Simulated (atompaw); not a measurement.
## Pseudopotential generation, with input and output: B

Boron (B, Z = 5), core [He], reference valence 2s2 2p1, valence charge 3. Computed at this level: PAW (atompaw) potential, PBE, scalar-relativistic, made with atompaw 4.2.0.5.

## Summary

- outcome: generated
- cutoffs needed: 6 Ry or less and 8 Ry (the cutoffs, on a coarse ladder, from which the occupation-weighted sum of valence levels, in a spherical-Bessel basis at the reference potential, stays within 10 and 1 mRy of its value at 400 Ry); ghost states and empty shells don't enter this sum
- ghost test: no ghost state below the valence levels in the s, p, d, f channels (spherical-Bessel basis up to 400 Ry, 20 bohr box)
- lowest eigenvalue of the overlap operator S in a Bessel basis (separate test): 0.37 (s channel)
- overlap eigenvalues printed by atompaw (projector basis): 0.0882, 1.03, 1.94, 254
- share of each valence orbital outside the PAW sphere: 2s 11 %, 2p 23 %
- range over which the phases arctan(r u′/u) at the test radius agree within 0.05 rad (a looser test near the poles than one of phase shifts): s: up to about 4.2 Ry; p: up to about 0.3 Ry
- valence energy, all-electron and PAW: −10.9670 and −10.9670 Ry
- hardware: 1 CPU thread, shared host

## Input
```
B 5
GGA-PBE scalarrelativistic loggrid 1500 logderivrange -3 5 201
2 2 0 0 0 0
2 1 1
0 0 0
c
v
v
1
3.00 2.95 2.60 1.65
y
-0.05
n
y
4.65
n
custom rrkj gramschmidtortho besselshape
2 1 troulliermartins
1.60
2.44
3.00
3.00
```

The lines that ask for output files, and the closing END, are left off the end of the input.

Run as:
```bash
atompaw < B.input > B.log
```

## Log
```
 Completed calculations for B (AE)

 Exchange-correlation type: GGA, Perdew-Burke-Ernzerhof

 Radial integration grid is logarithmic
 r0 =   1.4561695E-03 h =   7.2808477E-03   n =      1500 rmax =   8.0000000E+01

 Scalar relativistic calculation

 AEatom converged in  22 iterations
   nz     =   5.00
   delta  =       1.504123320293E-17

 All Electron Orbital energies:
  n  l      occupancy      energy
  1  0      2.0000000E+00 -1.3273129E+01
  2  0      2.0000000E+00 -6.9405349E-01
  2  1      1.0000000E+00 -2.6509610E-01

 Total energy
   Total                    :      -49.20639447742537

 ---
 Completed calculations for B (SC)

 Exchange-correlation type: GGA, Perdew-Burke-Ernzerhof

 Radial integration grid is logarithmic
 r0 =   1.4561695E-03 h =   7.2808477E-03   n =      1500 rmax =   8.0000000E+01

 Scalar relativistic calculation

 SCatom converged in   1 iterations
   nz     =   5.00
   delta  =       2.629800947846E-17

 Valence Electron Orbital energies:
  n  l      occupancy      energy
   2  0      2.0000000E+00 -6.9405349E-01
   2  1      1.0000000E+00 -2.6509610E-01

 Total energy
   Total                    :      -49.20639447679446
   Valence                  :      -10.96701809096594

 PAW parameters:
       lmax =            1
         rc =    3.0197718083114879
        irc =         1050
   rc_shape =    2.9544959959283794
    rc_vloc =    2.6103615144357608
    rc_core =    1.6494973364193986
   Vloc: Norm-conserving Troullier-Martins with l= 2;e=   1.0000E+00
   Projector type: RRKJ pseudization + Gram-Schmidt ortho.
   Bessel compensation charge shape zeroed at   2.9545E+00

 Number of basis functions     4
 No.   n  nodes  l      Energy         Cp coeff         Occ
  1    2    1    0   -0.6940535E+00  0.1000000E+01  0.2000000E+01
  2  999    2    0   -0.5000000E-01 -0.3100993E-01  0.0000000E+00
  3    2    0    1   -0.2650961E+00  0.1000000E+01  0.1000000E+01
  4  999    1    1    0.4650000E+01 -0.7125709E+00  0.0000000E+00

 Eigenvalues of overlap operator (in the basis of projectors):
    1        8.81534899E-02
    2        1.02902991E+00
    3        1.94416873E+00
    4        2.54109133E+02

 Orbital leakage outside PAW augmentation regions
   orb  is_core?  %out_of_sphere
   1 0    T           0.00
   2 0    F          11.38
   2 1    F          23.21

 Summary of PAW energies
   Total valence energy     :    -10.96701882653537
   Smooth energy            :     -0.29696011211459
   One center               :    -10.67005871442078
   Smooth kinetic           :      1.87349162656225
   Vloc energy              :     -1.04554755885291
   Smooth exch-corr         :     -1.55368860852591
   One-center xc            :     -6.04466089068447
```

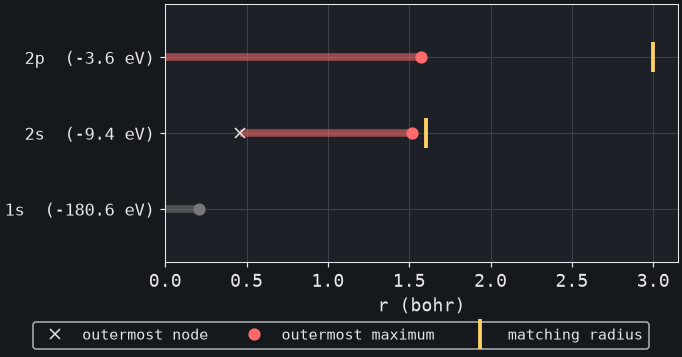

Figure 1. Outer shells of the all-electron reference atom: each bar runs from the outermost node (or the nucleus) to the outermost maximum of u(r); the tick is the radius chosen for the pseudo-wave. Shells without a tick have no pseudo-wave of their own. Levels, nodes and maxima are from ld1.x, scalar-relativistic.

- Radii against the shells: 2s: 1.60 bohr, outside the maximum; 2p: 3.00 bohr, outside the maximum.

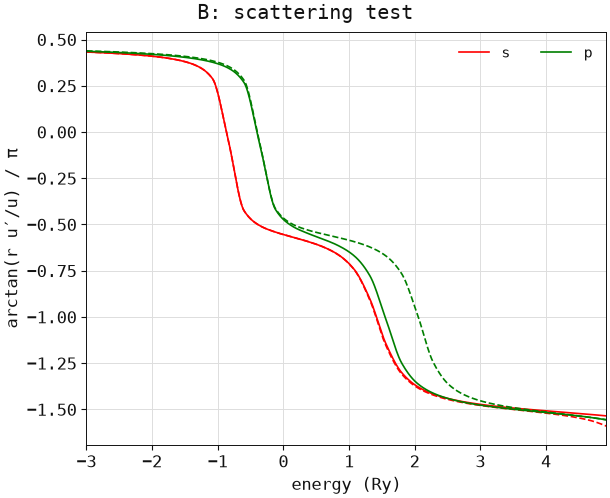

Figure 2. Unwrapped phase arctan(r u′/u) in units of π against energy, all-electron (solid) and pseudo (dashed); the pseudo phase is matched to the all-electron one at the reference energy. Here u = r R(r).

- First channel to depart above its reference energy: the p channel: its phase error passes 0.05 rad 0.5 Ry above its reference energy, against 4.9 Ry for s.
- Range over which the phases agree within 0.05 rad: s: up to about 4.2 Ry; p: up to about 0.3 Ry.
- Poles, where the radial function vanishes at the test radius: s: all-electron at -0.4 and 3.7 Ry, pseudo at -0.4 and 3.5 Ry; p: all-electron at 0.1 and 3.5 Ry, pseudo at 0.1 and 3.7 Ry.

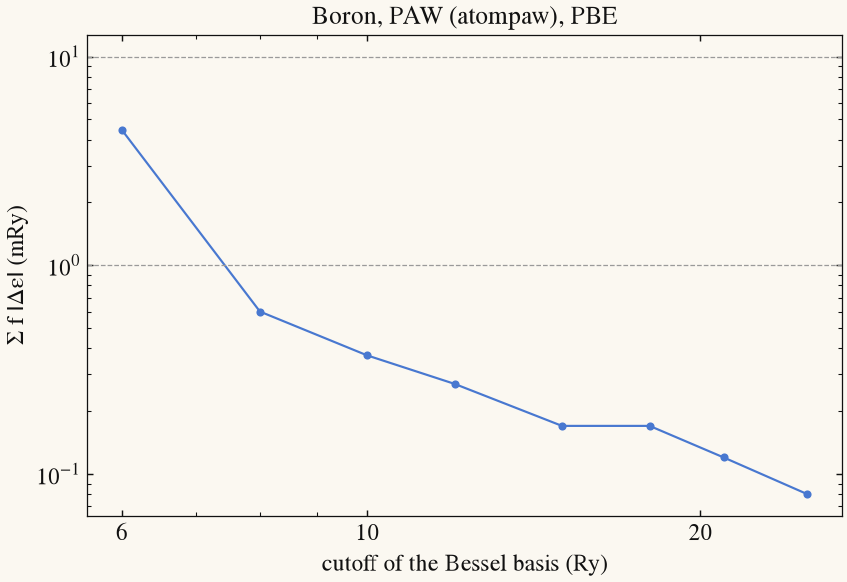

Figure 3. The pseudo-atom Hamiltonian at the reference potential is diagonalised in spherical Bessel functions (20 bohr box) up to the cutoff. Curve: occupation-weighted sum of the valence levels' distances from their values at 400 Ry.

- Cutoffs for 10 and 1 mRy in the occupation-weighted sum of levels: 6 Ry or less and 8 Ry, on the ladder of cutoffs that was run.
- Error at 12 Ry: about 0.27 mRy.

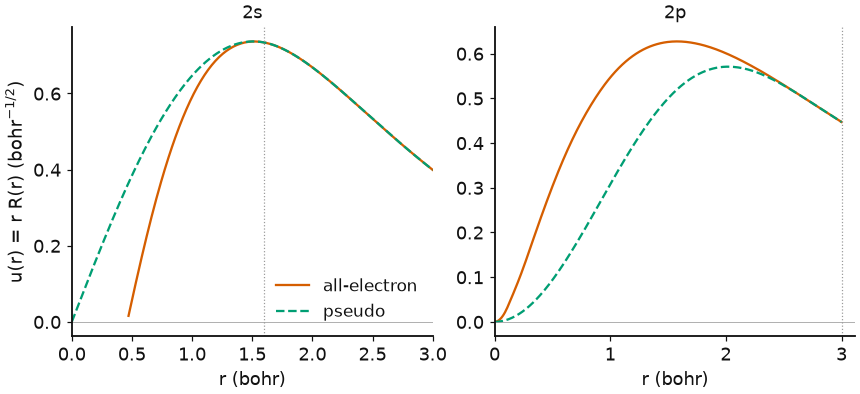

Figure 4. All-electron valence functions (solid) with their pseudo partners (dashed). Dotted lines mark the matching radii. The innermost oscillations of some all-electron curves aren't drawn. Pseudo-waves: 2s has no node; 2p has no node.

The atompaw run behind this took 0.42 s of wall time on one thread (processor not recorded).
